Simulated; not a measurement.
# NH2Cl (triplet): trial inputs and their diagnosis at distance Cl1–H2 along a hydrogen transfer = 1.422 Å

2 inputs are run for NH2Cl (triplet) as typed; the log has to tell whether the result can be used and what must change.

Program: an electronic-structure code, Gaussian basis. Level of theory: the settings change from run to run. These are calculated values, not measurements.

## (1) The geometry

The geometry derives from fragments relaxed apart (PBE0/def2-TZVP) and kept rigid, so it is no stationary point. A hydrogen atom is moved between rigid fragments.

4 atoms, charge 0, spin multiplicity 3.

Atoms are counted from 1 here; the program's logs count them from 0.

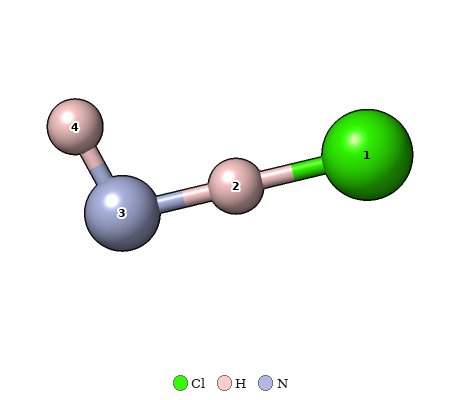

The structure; chlorine green, hydrogen pink, nitrogen light blue; atoms are numbered from 1 in the order of the file.

## (2) Try 1

The input, in.yaml:

```yaml
crystal:
  periodic: [false, false, false]
  atoms:
    - {symbol: Cl, position_ang: [-0.806953, 0.019664, 0.000000]}
    - {symbol: H, position_ang: [0.615047, 0.019664, 0.000000]}
    - {symbol: N, position_ang: [1.846047, 0.019664, 0.000000]}
    - {symbol: H, position_ang: [2.115129, -0.984563, 0.000000]}
basis:
  gaussian: {orbitals: cc-pVDZ}
magnetization: {spin_polarized: false, initial_magnetization: 2}
correlation: {method: fic_mrcisd_q, electrons: valence, active_space: {window: {electrons: 4, orbitals: 4}, places: [1, 2]}}
```

Run with:

```bash
$ dft run in.yaml --threads 1 --pin off --events-out ev --progress --plain --max-ram 2393MiB
```

What it wrote:

```text
Error: invalid value for `correlation.active_space`: name one of window, places and ras
```

It took 0.03 s on 1 thread of Arm Neoverse V2, shared host.

What is wrong: The run was refused. The active space is defined twice. Fix: keep one definition.

## (3) Try 2

The input, in.yaml:

```yaml
crystal:
  periodic: [false, false, false]
  atoms:
    - {symbol: Cl, position_ang: [-0.806953, 0.019664, 0.000000]}
    - {symbol: H, position_ang: [0.615047, 0.019664, 0.000000]}
    - {symbol: N, position_ang: [1.846047, 0.019664, 0.000000]}
    - {symbol: H, position_ang: [2.115129, -0.984563, 0.000000]}
basis:
  gaussian: {orbitals: 6-31G}
magnetization: {spin_polarized: false, initial_magnetization: 2}
correlation: {method: caspt2, electrons: outside_noble_gas}
scf: {lower_state_search: off}
```

The command is unchanged.

What it wrote:

```text
Error: YAML parse error: error: line 11 column 23: unknown variant `caspt2`, expected one of mp2, rpa, ccsd, ccsd_t, bccd, bccd_t, ccsdt, ccsdt_q, ccsdt_q_b, ccsdtq, fci, sc_nevpt2, fic_nevpt4_sd, fic_mrcisd_q, fic_mrcisd_q_relaxed
  --> <input>:11:23
   |
 9 |   gaussian: {orbitals: 6-31G}
10 | magnetization: {spin_polarized: false, initial_magnetization: 2}
11 | correlation: {method: caspt2, electrons: outside_noble_gas}
   |                       ^ unknown variant `caspt2`, expected one of mp2, rpa, ccsd, ccsd_t, bccd, bccd_t, ccsdt, ccsdt_q, ccsdt_q_b, ccsdtq, fci, sc_nevpt2, fic_nevpt4_sd, fic_mrcisd_q, fic_mrcisd_q_relaxed
12 | scf: {lower_state_search: off}
   |
```

Wall time 0.03 s (1 thread of Arm Neoverse V2, shared host).

**Diagnosis.** The run was refused. The method's name isn't one that the program knows. Fix: name one from the list in the message.

## (4) How the runs ended

| try | level | ended | cause | time |
| --- | --- | --- | --- | --- |
| 1 | MRCISD+Q(4,4)/cc-pVDZ | refused | the active space is defined twice | 0.03 s |
| 2 | 'caspt2'/6-31G | refused | the method's name isn't one that the program knows | 0.03 s |

2 refused.
